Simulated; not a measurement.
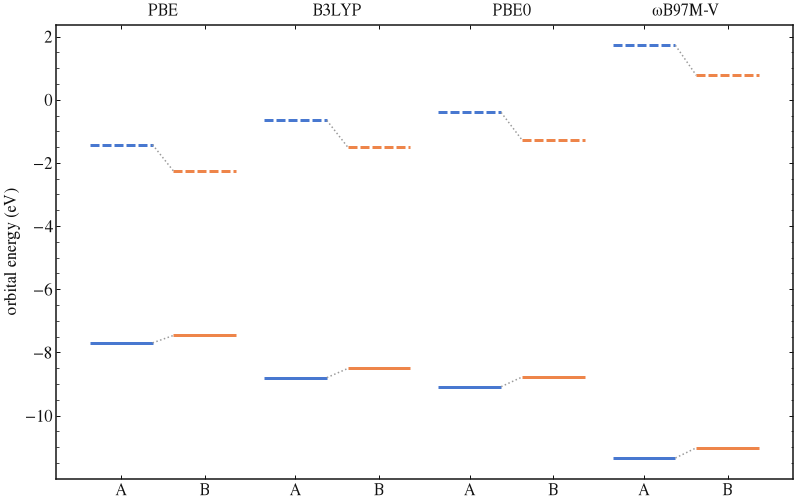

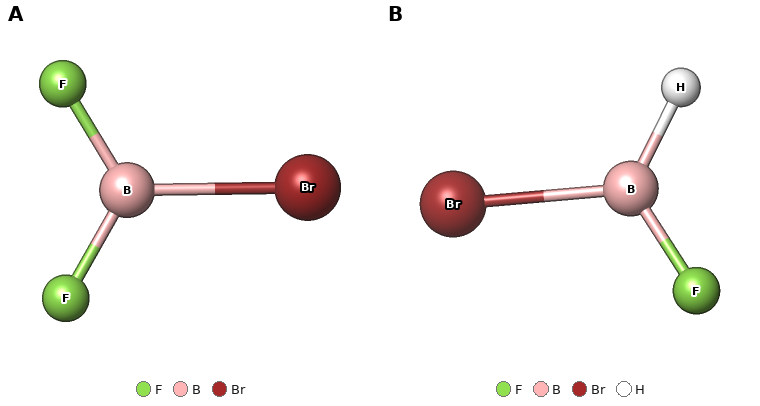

One change: A, BBrF₂ (SMILES FB(F)Br), becomes B, BHBrF (SMILES FBBr). F on B is replaced by H. HOMO (solid) and LUMO (dashed) computed in def2-TZVPP at PBE0-D4/def2-TZVP geometries, both minima by their frequencies, gas phase. Empty levels above zero depend strongly on the basis.

> What does the change do to HOMO and LUMO?

PBE: the HOMO rises by 0.24 eV, the LUMO falls by 0.83 eV, and the separation goes from 6.27 to 5.20 eV. B3LYP: the HOMO rises by 0.29 eV, the LUMO falls by 0.85 eV, and the separation goes from 8.14 to 7.00 eV. PBE0: the HOMO rises by 0.30 eV, the LUMO falls by 0.87 eV, and the separation goes from 8.68 to 7.50 eV. ωB97M-V: the HOMO rises by 0.32 eV, the LUMO falls by 0.95 eV, and the separation goes from 13.06 to 11.79 eV.

> Do the functionals agree on the effect?

They agree on the direction for both levels; the HOMO shift lies between 0.24 and 0.32 eV and the LUMO shift between −0.95 and −0.83 eV, while the separations themselves differ by up to 6.8 eV between functionals.
